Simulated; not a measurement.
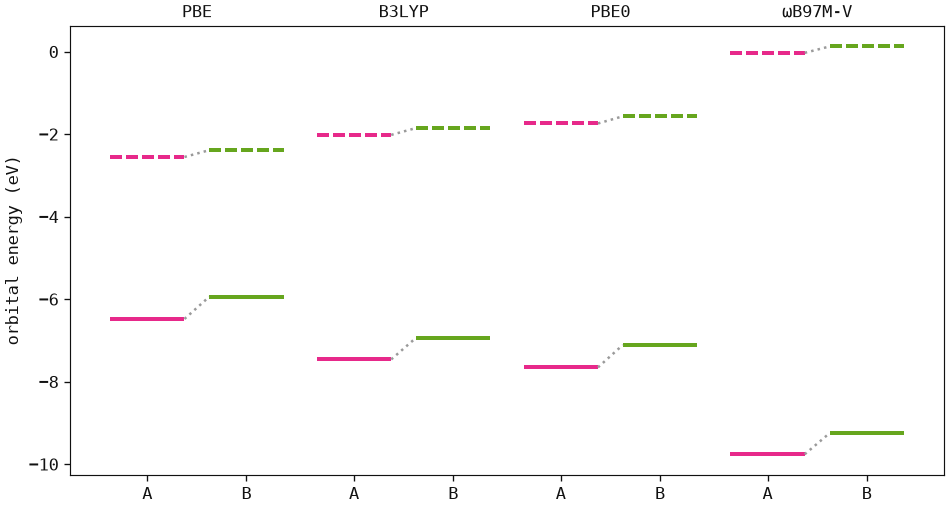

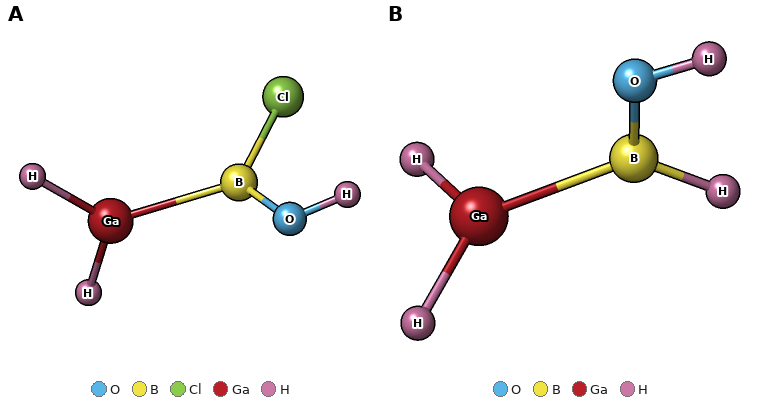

One change: A, GaBH₃OCl (SMILES O[B](Cl)[GaH2]), becomes B, GaBH₄O (SMILES O[BH][GaH2]). Cl on B is replaced by H. HOMO (solid) and LUMO (dashed) computed in def2-TZVPP at PBE0-D4/def2-TZVP geometries, both minima by their frequencies, gas phase. Empty levels above zero depend strongly on the basis.

**What does the change do to HOMO and LUMO?**

PBE: the HOMO rises by 0.54 eV, the LUMO rises by 0.17 eV, and the separation goes from 3.93 to 3.55 eV. B3LYP: the HOMO rises by 0.52 eV, the LUMO rises by 0.17 eV, and the separation goes from 5.44 to 5.09 eV. PBE0: the HOMO rises by 0.54 eV, the LUMO rises by 0.17 eV, and the separation goes from 5.91 to 5.54 eV. ωB97M-V: the HOMO rises by 0.51 eV, the LUMO rises by 0.15 eV, and the separation goes from 9.73 to 9.37 eV.

**Do the functionals agree on the effect?**

They agree on the direction for both levels; the HOMO shift lies between 0.51 and 0.54 eV and the LUMO shift between 0.15 and 0.17 eV, while the separations themselves differ by up to 5.8 eV between functionals.
